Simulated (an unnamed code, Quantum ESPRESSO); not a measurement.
# Li(100), 5 layers, one monolayer of B on hollow sites: vacuum level and surface dipole, part 4 of 6

Aim: the work function of each face of Li(100), 5 layers, one monolayer of B on hollow sites, and how it moves with functional, pseudopotentials and boundary condition.

Quantum ESPRESSO 7.5; plane-wave DFT, PBE, GBRV ultrasoft pseudopotentials; geometry and cross-check by the unnamed code with PAW datasets.

So far. Step 8 (Self-consistent run: open boundaries by the effective …): The upper level is 4.543 eV against 4.540 eV from the periodic run.

### Step 9. Self-consistent run: revPBE, GBRV ultrasoft

The geometry stays; functional or pseudopotentials change.

Level of this step: plane-wave DFT, revPBE, GBRV ultrasoft pseudopotentials made under PBE (Quantum ESPRESSO 7.5). input_dft overrides the functional of the files.

Contents of gbrv-revpbe.in:

```
&control
  prefix = 'gbrv-revpbe'
  outdir = './out'
  pseudo_dir = './pseudo'
  calculation = 'scf'
  tprnfor = .true.
/
&system
  ibrav = 0
  nat = 6
  ntyp = 2
  ecutwfc = 40
  ecutrho = 200
  input_dft = 'revpbe'
  occupations = 'smearing'
  smearing = 'mv'
  degauss = 0.02
  assume_isolated = 'esm'
  esm_bc = 'bc1'
/
&electrons
  conv_thr = 1e-07
  mixing_beta = 0.4
  electron_maxstep = 120
  mixing_mode = 'local-TF'
/
ATOMIC_SPECIES
  Li  6.9400  li_pbe_v1.4.uspp.F.UPF
  B   10.8100  b_pbe_v1.4.uspp.F.UPF
CELL_PARAMETERS angstrom
  3.49000000000000 0.00000000000000 0.00000000000000
  0.00000000000000 3.49000000000000 0.00000000000000
  0.00000000000000 0.00000000000000 25.98000000000000
ATOMIC_POSITIONS crystal
  Li  0.000000000000 0.000000000000 -0.142222687549
  Li  0.500000000000 0.500000000000 -0.075055635949
  Li  0.000000000000 0.000000000000 -0.007888584349
  Li  0.500000000000 0.500000000000 0.057334936762
  Li  0.000000000000 0.000000000000 0.141967321818
  B   0.500000000000 0.500000000000 0.142222687549
K_POINTS automatic
  8 8 1 0 0 0
```

On the command line:

```bash
> OMP_NUM_THREADS=1 mpirun -n 2 pw.x -nk 2 -in gbrv-revpbe.in > gbrv-revpbe.out
```

The program printed:

```text
[banner, memory and clock lines left out]
Program PWSCF v.7.5 starts
[citation notice left out]

[...]
Message from routine setup:
[...]
bravais-lattice index     =            0
     lattice parameter (alat)  =       6.5951  a.u.
     unit-cell volume          =    2135.4362 (a.u.)^3
     number of atoms/cell      =            6
     number of atomic types    =            2
     number of electrons       =        18.00
     number of Kohn-Sham states=           13
     kinetic-energy cutoff     =      40.0000  Ry
     charge density cutoff     =     200.0000  Ry
     scf convergence threshold =      1.0E-07
     mixing beta               =       0.4000
     number of iterations used =            8  local-TF  mixing
     Exchange-correlation= REVPBE
                           (   1   4   4   4   0   0   0)

     Effective Screening Medium Method
     Boundary Conditions: Vacuum-Slab-Vacuum
     total charge in unit cell        =   0.0000
     grid points for fit at edges     =        4

[...]
PseudoPot. # 1 for Li read from file:
     ./pseudo/li_pbe_v1.4.uspp.F.UPF
     Pseudo is Ultrasoft, Zval =  3.0
     Generated by new atomic code, or converted to UPF format
     Using radial grid of  751 points,  5 beta functions with:
                l(1) =   0
                l(2) =   0
                l(3) =   0
                l(4) =   1
                l(5) =   1
     Q(r) pseudized with 10 coefficients,  rinner =    1.150   1.150   1.150

     PseudoPot. # 2 for B  read from file:
     ./pseudo/b_pbe_v1.4.uspp.F.UPF
     Pseudo is Ultrasoft + core correction, Zval =  3.0
     Generated by new atomic code, or converted to UPF format
     Using radial grid of  781 points,  4 beta functions with:
                l(1) =   0
                l(2) =   0
                l(3) =   1
                l(4) =   1
     Q(r) pseudized with  8 coefficients,  rinner =    1.100   1.100   1.100

     atomic species   valence    mass     pseudopotential
     Li                3.00     6.94000     Li( 1.00)
     B                 3.00    10.81000     B ( 1.00)

      8 Sym. Ops. (no inversion) found

[...]
number of k points=    15  Marzari-Vanderbilt smearing, width (Ry)=  0.0200
[...]
Dense  grid:   101765 G-vectors     FFT dimensions: (  30,  30, 225)

     Smooth grid:    73037 G-vectors     FFT dimensions: (  27,  27, 200)

     Initial potential from superposition of free atoms

     starting charge      15.7460, renormalised to      18.0000

     negative rho (up, down):  1.628E-04 0.000E+00
     Starting wfcs are   29 randomized atomic wfcs

     Self-consistent Calculation

     iteration #  1     ecut=    40.00 Ry     beta= 0.40
     Davidson diagonalization with overlap
     ethr =  1.00E-02,  avg # of iterations =  6.1

     negative rho (up, down):  5.010E-02 0.000E+00

     total energy              =     -81.48713795 Ry
     estimated scf accuracy    <      56.65554195 Ry

     iteration #  2     ecut=    40.00 Ry     beta= 0.40
[...]
negative rho (up, down):  6.301E-01 0.000E+00

[...]
total energy              =     -68.27651001 Ry
     estimated scf accuracy    <      49.73268325 Ry

     iteration #  3     ecut=    40.00 Ry     beta= 0.40
[...]
c_bands:  2 eigenvalues not converged
     c_bands:  1 eigenvalues not converged
     c_bands:  4 eigenvalues not converged
     c_bands:  4 eigenvalues not converged
     c_bands:  4 eigenvalues not converged
     c_bands:  1 eigenvalues not converged
     c_bands:  5 eigenvalues not converged
[...]
negative rho (up, down):  3.078E-01 0.000E+00

[...]
total energy              =     -81.00330579 Ry
     estimated scf accuracy    <      31.03725115 Ry

     iteration #  4     ecut=    40.00 Ry     beta= 0.40
[...]
negative rho (up, down):  9.833E-02 0.000E+00

[...]
total energy              =     -76.09106445 Ry
     estimated scf accuracy    <      20.69688458 Ry

     iteration #  5     ecut=    40.00 Ry     beta= 0.40
[...]
c_bands:  2 eigenvalues not converged
[...]
negative rho (up, down):  9.625E-02 0.000E+00

[...]
total energy              =     -79.24108378 Ry
     estimated scf accuracy    <       7.26991927 Ry

     iteration #  6     ecut=    40.00 Ry     beta= 0.40
[...]
negative rho (up, down):  1.111E-01 0.000E+00

[...]
total energy              =     -79.52035296 Ry
     estimated scf accuracy    <       7.30370561 Ry

[...]
iteration # 51     ecut=    40.00 Ry     beta= 0.40
[...]
negative rho (up, down):  3.377E-05 0.000E+00

[...]
total energy              =     -78.70841719 Ry
     estimated scf accuracy    <       0.00000126 Ry

     iteration # 52     ecut=    40.00 Ry     beta= 0.40
[...]
negative rho (up, down):  3.304E-05 0.000E+00

[...]
total energy              =     -78.70841755 Ry
     estimated scf accuracy    <       0.00000014 Ry

     iteration # 53     ecut=    40.00 Ry     beta= 0.40
[...]
negative rho (up, down):  3.118E-05 0.000E+00

[...]
total energy              =     -78.70841768 Ry
     estimated scf accuracy    <       0.00000010 Ry

     iteration # 54     ecut=    40.00 Ry     beta= 0.40
[...]
negative rho (up, down):  2.587E-05 0.000E+00

[...]
End of self-consistent calculation

          k = 0.0000 0.0000 0.0000 (  9163 PWs)   bands (ev):

   -51.1083 -50.4825 -50.3207 -50.1928 -49.3670 -10.0748  -6.7377  -5.6416
    -4.6132  -3.3161  -1.8558  -1.8549  -1.5182

          k = 0.0000 0.1250 0.0000 (  9165 PWs)   bands (ev):

   -51.1081 -50.4823 -50.3206 -50.1927 -49.3668  -9.9716  -6.5925  -5.4989
    -4.4724  -3.2015  -2.4673  -1.7528  -1.3420

[...]
the Fermi energy is    -3.6459 ev

!    total energy              =     -78.70841751 Ry
     estimated scf accuracy    <       0.00000009 Ry
     smearing contrib. (-TS)   =      -0.00043224 Ry
     internal energy E=F+TS    =     -78.70798528 Ry

     The total energy is F=E-TS. E is the sum of the following terms:
     one-electron contribution =     518.92007412 Ry
     hartree contribution      =    -267.57266376 Ry
     xc contribution           =     -19.68290910 Ry
     ewald contribution        =    -310.37248654 Ry

     convergence has been achieved in  54 iterations

     negative rho (up, down):  2.587E-05 0.000E+00

     Forces acting on atoms (cartesian axes, Ry/au):

     atom    1 type  1   force =     0.00000000    0.00000000   -0.00167973
     atom    2 type  1   force =     0.00000000    0.00000000    0.00395662
     atom    3 type  1   force =     0.00000000    0.00000000   -0.00397866
     atom    4 type  1   force =     0.00000000    0.00000000   -0.00206389
     atom    5 type  1   force =     0.00000000    0.00000000    0.00053789
     atom    6 type  2   force =     0.00000000    0.00000000    0.00300628

     Total force =     0.006920     Total SCF correction =     0.000417

[...]
```

This step gave:

| Item | Value |
| --- | --- |
| free energy | -1070.8826 eV |
| Fermi energy | -3.646 eV |
| vacuum line at the lower end of the cell, over the Fermi level | 2.872 eV |
| vacuum line at the upper end of the cell, over the Fermi level | 4.420 eV |

The potential energy, planar mean oscillates, so the rows of the table below give means over windows of 1.73 Å about each position, cut where the curve ends. Its maxima inside the range that stand out by 2 % of the span (Å: eV): -2.8: 0.599, -1.0: 0.735, 0.6: 0.300, 2.5: 2.27. Its minima: -3.7: -1.22, -2.0: -0.851, -0.1: -0.863, 1.4: -0.954, 3.7: -6.85.

Electrostatic potential energy of an electron; zero at the Fermi level. Table of potential energy, planar mean by z; means over each step:

```
 z (Å)  potential energy, planar mean (eV)
-12.06                                2.87
-10.33                                2.87
 -8.60                                2.87
 -6.87                                2.84
 -5.14                                2.00
 -3.41                              -0.370
 -1.68                              -0.127
  0.05                              -0.287
  1.78                               0.369
  3.51                               -2.75
  5.24                                3.40
  6.97                                4.40
  8.70                                4.42
 10.43                                4.42
 12.16                                4.42
```

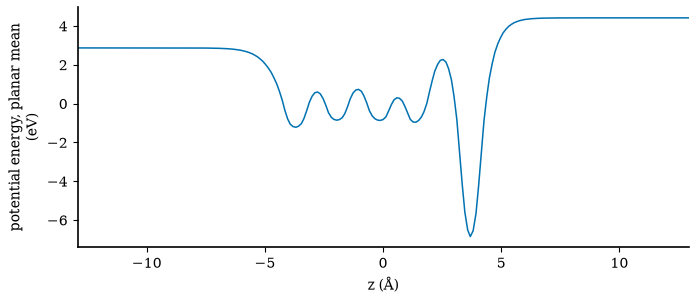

Potential energy, planar mean, plotted against z.

The upper face goes from 4.543 eV (PBE, GBRV) to 4.420 eV, a change of -0.123 eV.

### Step 10. Ground state: PBEsol, GBRV ultrasoft

Level of this step: plane-wave DFT, PBEsol, GBRV ultrasoft pseudopotentials (Quantum ESPRESSO 7.5).

gbrv-pbesol.in is the input of step 9 with these lines changed:

```diff
@@ -1,3 +1,3 @@
 &control
-  prefix = 'gbrv-revpbe'
+  prefix = 'gbrv-pbesol'
   outdir = './out'
@@ -13,3 +13,2 @@
   ecutrho = 200
-  input_dft = 'revpbe'
   occupations = 'smearing'
@@ -27,4 +26,4 @@
 ATOMIC_SPECIES
-  Li  6.9400  li_pbe_v1.4.uspp.F.UPF
-  B   10.8100  b_pbe_v1.4.uspp.F.UPF
+  Li  6.9400  li_pbesol_v1.4.uspp.F.UPF
+  B   10.8100  b_pbesol_v1.4.uspp.F.UPF
 CELL_PARAMETERS angstrom
```

On the command line:

```bash
> OMP_NUM_THREADS=1 mpirun -n 2 pw.x -nk 2 -in gbrv-pbesol.in > gbrv-pbesol.out
```

The program printed:

```text
[banner, memory and clock lines left out]
Program PWSCF v.7.5 starts
[citation notice left out]

[...]
Message from routine setup:
[...]
bravais-lattice index     =            0
     lattice parameter (alat)  =       6.5951  a.u.
     unit-cell volume          =    2135.4362 (a.u.)^3
     number of atoms/cell      =            6
     number of atomic types    =            2
     number of electrons       =        18.00
     number of Kohn-Sham states=           13
     kinetic-energy cutoff     =      40.0000  Ry
     charge density cutoff     =     200.0000  Ry
     scf convergence threshold =      1.0E-07
     mixing beta               =       0.4000
     number of iterations used =            8  local-TF  mixing
     Exchange-correlation= SLA  PW   PSX  PSC
                           (   1   4  10   8   0   0   0)

     Effective Screening Medium Method
     Boundary Conditions: Vacuum-Slab-Vacuum
     total charge in unit cell        =   0.0000
     grid points for fit at edges     =        4

[...]
PseudoPot. # 1 for Li read from file:
     ./pseudo/li_pbesol_v1.4.uspp.F.UPF
     Pseudo is Ultrasoft, Zval =  3.0
     Generated by new atomic code, or converted to UPF format
     Using radial grid of  751 points,  5 beta functions with:
                l(1) =   0
                l(2) =   0
                l(3) =   0
                l(4) =   1
                l(5) =   1
     Q(r) pseudized with 10 coefficients,  rinner =    1.150   1.150   1.150

     PseudoPot. # 2 for B  read from file:
     ./pseudo/b_pbesol_v1.4.uspp.F.UPF
     Pseudo is Ultrasoft + core correction, Zval =  3.0
     Generated by new atomic code, or converted to UPF format
     Using radial grid of  781 points,  4 beta functions with:
                l(1) =   0
                l(2) =   0
                l(3) =   1
                l(4) =   1
     Q(r) pseudized with  8 coefficients,  rinner =    1.100   1.100   1.100

     atomic species   valence    mass     pseudopotential
     Li                3.00     6.94000     Li( 1.00)
     B                 3.00    10.81000     B ( 1.00)

      8 Sym. Ops. (no inversion) found

[...]
number of k points=    15  Marzari-Vanderbilt smearing, width (Ry)=  0.0200
[...]
Dense  grid:   101765 G-vectors     FFT dimensions: (  30,  30, 225)

     Smooth grid:    73037 G-vectors     FFT dimensions: (  27,  27, 200)

     Initial potential from superposition of free atoms

     starting charge      15.7457, renormalised to      18.0000

     negative rho (up, down):  1.629E-04 0.000E+00
     Starting wfcs are   29 randomized atomic wfcs

     Self-consistent Calculation

     iteration #  1     ecut=    40.00 Ry     beta= 0.40
     Davidson diagonalization with overlap
     ethr =  1.00E-02,  avg # of iterations =  5.5

     negative rho (up, down):  5.489E-02 0.000E+00

     total energy              =     -80.72752575 Ry
     estimated scf accuracy    <      56.63034856 Ry

     iteration #  2     ecut=    40.00 Ry     beta= 0.40
[...]
negative rho (up, down):  6.203E-01 0.000E+00

[...]
total energy              =     -67.56399326 Ry
     estimated scf accuracy    <      49.65916654 Ry

     iteration #  3     ecut=    40.00 Ry     beta= 0.40
[...]
c_bands:  4 eigenvalues not converged
     c_bands:  4 eigenvalues not converged
     c_bands:  4 eigenvalues not converged
     c_bands:  2 eigenvalues not converged
     c_bands:  5 eigenvalues not converged
[...]
negative rho (up, down):  3.275E-01 0.000E+00

[...]
total energy              =     -80.25999841 Ry
     estimated scf accuracy    <      29.89383143 Ry

     iteration #  4     ecut=    40.00 Ry     beta= 0.40
[...]
negative rho (up, down):  9.872E-02 0.000E+00

[...]
total energy              =     -75.33333674 Ry
     estimated scf accuracy    <      19.68771660 Ry

     iteration #  5     ecut=    40.00 Ry     beta= 0.40
[...]
negative rho (up, down):  1.038E-01 0.000E+00

[...]
total energy              =     -78.49115210 Ry
     estimated scf accuracy    <       6.26390830 Ry

     iteration #  6     ecut=    40.00 Ry     beta= 0.40
[...]
negative rho (up, down):  3.898E-02 0.000E+00

[...]
total energy              =     -78.09539945 Ry
     estimated scf accuracy    <       6.56598906 Ry

[...]
iteration # 39     ecut=    40.00 Ry     beta= 0.40
[...]
negative rho (up, down):  7.719E-06 0.000E+00

[...]
total energy              =     -77.91937856 Ry
     estimated scf accuracy    <       0.00000067 Ry

     iteration # 40     ecut=    40.00 Ry     beta= 0.40
[...]
c_bands:  1 eigenvalues not converged
[...]
negative rho (up, down):  9.025E-06 0.000E+00

[...]
total energy              =     -77.91937611 Ry
     estimated scf accuracy    <       0.00000051 Ry

     iteration # 41     ecut=    40.00 Ry     beta= 0.40
[...]
negative rho (up, down):  1.079E-05 0.000E+00

[...]
total energy              =     -77.91937533 Ry
     estimated scf accuracy    <       0.00000010 Ry

     iteration # 42     ecut=    40.00 Ry     beta= 0.40
[...]
c_bands:  1 eigenvalues not converged
[...]
negative rho (up, down):  2.512E-05 0.000E+00

[...]
End of self-consistent calculation

          k = 0.0000 0.0000 0.0000 (  9163 PWs)   bands (ev):

   -50.5176 -49.8621 -49.7041 -49.5520 -48.6890 -10.1471  -6.8337  -5.7495
    -4.7435  -3.4548  -1.9552  -1.9540  -1.6480

          k = 0.0000 0.1250 0.0000 (  9165 PWs)   bands (ev):

   -50.5174 -49.8618 -49.7040 -49.5519 -48.6888 -10.0435  -6.6897  -5.6074
    -4.6019  -3.3389  -2.5769  -1.8507  -1.4756

[...]
the Fermi energy is    -3.7657 ev

!    total energy              =     -77.91937550 Ry
     estimated scf accuracy    <       0.00000004 Ry
     smearing contrib. (-TS)   =      -0.00042152 Ry
     internal energy E=F+TS    =     -77.91895398 Ry

     The total energy is F=E-TS. E is the sum of the following terms:
     one-electron contribution =     519.10216024 Ry
     hartree contribution      =    -267.78925642 Ry
     xc contribution           =     -18.85937125 Ry
     ewald contribution        =    -310.37248654 Ry

     convergence has been achieved in  42 iterations

     negative rho (up, down):  2.512E-05 0.000E+00

     Forces acting on atoms (cartesian axes, Ry/au):

     atom    1 type  1   force =     0.00000000    0.00000000   -0.00053788
     atom    2 type  1   force =     0.00000000    0.00000000    0.00452426
     atom    3 type  1   force =     0.00000000    0.00000000   -0.00383436
     atom    4 type  1   force =     0.00000000    0.00000000   -0.00024349
     atom    5 type  1   force =     0.00000000    0.00000000    0.00011942
     atom    6 type  2   force =     0.00000000    0.00000000   -0.00001159

     Total force =     0.005961     Total SCF correction =     0.000216

[...]
```

Numbers from this step:

| Item | Value |
| --- | --- |
| free energy | -1060.1471 eV |
| Fermi energy | -3.766 eV |
| vacuum line at the lower end of the cell, over the Fermi level | 2.938 eV |
| vacuum line at the upper end of the cell, over the Fermi level | 4.593 eV |

The potential energy, planar mean oscillates, so the rows of the table below give means over windows of 1.73 Å about each position, cut where the curve ends. Its maxima inside the range that stand out by 2 % of the span (Å: eV): -2.8: 0.648, -1.0: 0.808, 0.6: 0.379, 2.5: 2.40. Its minima: -3.7: -1.26, -2.0: -0.838, -0.1: -0.852, 1.4: -0.896, 3.7: -6.92.

Electrostatic potential energy of an electron; zero at the Fermi level. Potential energy, planar mean against z; means over each step:

```csv
z (Å),"potential energy, planar mean (eV)"
-12.06,2.94
-10.33,2.94
-8.60,2.94
-6.87,2.90
-5.14,2.04
-3.41,-0.360
-1.68,-0.0748
0.05,-0.234
1.78,0.470
3.51,-2.71
5.24,3.55
6.97,4.58
8.70,4.59
10.43,4.59
12.16,4.59
```

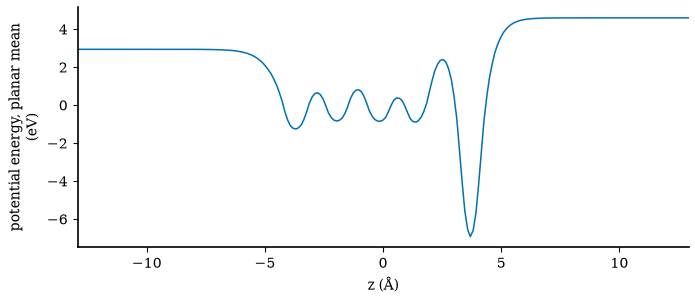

Potential energy, planar mean, plotted against z.

The upper face goes from 4.543 eV (PBE, GBRV) to 4.593 eV, a change of +0.051 eV.

(Continued in part 5 of 6.)

[Logs are printed without paths, hosts, clocks, repeated set-up lines and the standing remarks that a program may print on its own settings, such as how far it seeks lower states.]

[Hosts, paths, dates, database ids (printed as entryN), source tags and the programs' standing remarks are cut or masked in the printed files.]

[Maps of the electrostatic potential energy from the unnamed code leave out the sawtooth potential of an applied field or a dipole correction, so their vacuum need not be flat; planar profiles and work functions include it.]
